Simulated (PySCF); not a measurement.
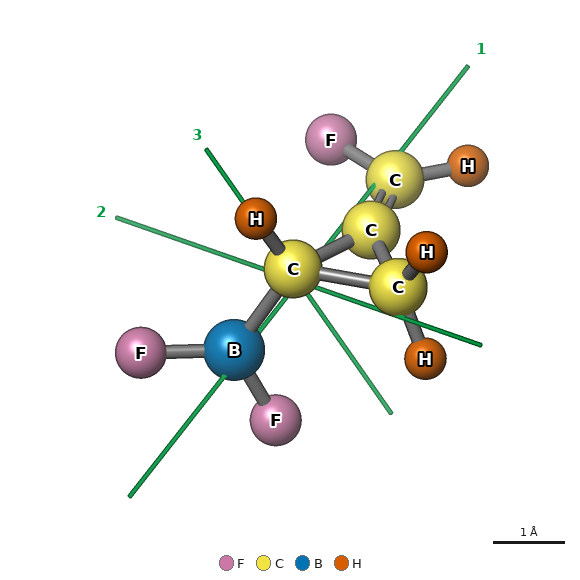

The three principal axes of inertia are drawn and numbered. Distant atoms are faded towards the background colour. The geometry was computed by an optimisation with PBE0-D3(BJ)/def2-SVP. No frequency run is at hand to confirm it as a minimum. Masses are those of the most abundant isotopes; constants are for the rigid equilibrium geometry.

Which line is the a axis (least moment of inertia), which b and which c?

a is line 1, b is line 2, c is line 3; the moments are 169, 393, 457 u Å².

What kind of rotor is it, and what are its rotational constants in MHz?

An asymmetric top (C1): A = 2996, B = 1287, C = 1106 MHz. Ray's parameter κ is −0.81, nearer the prolate limit.

The PBE0-D3(BJ)/def2-SVP geometry optimisation behind this (12 atoms in its input) needed 2.2 min of wall time on one thread (processor not recorded).
